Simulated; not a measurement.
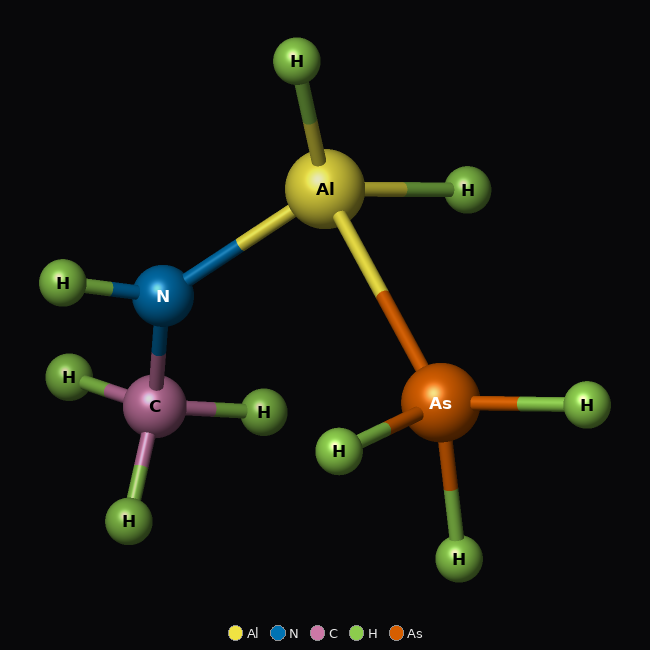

The picture comes from a calculation with the program.

The picture shows a molecular structure as a ball-and-stick model.

Give the formula.

Answer. CH9AlAsN, 13 atoms: 1 carbon, 9 hydrogen, 1 aluminium, 1 arsenic and 1 nitrogen.

How many bonds of each kind are drawn?

Answer. 3 As–H, 3 C–H, 2 Al–H, 1 Al–N, 1 C–N, 1 Al–As, 1 N–H. Sticks follow a distance rule.

What is the point group of this geometry?

Answer. C1.

Time and hardware: the PBE0-D4/def2-TZVP run behind this (13 atoms in its input) took 79 s of wall time on 8 threads of virtual AMD Turin. The host was shared with other jobs. The program was a development build.
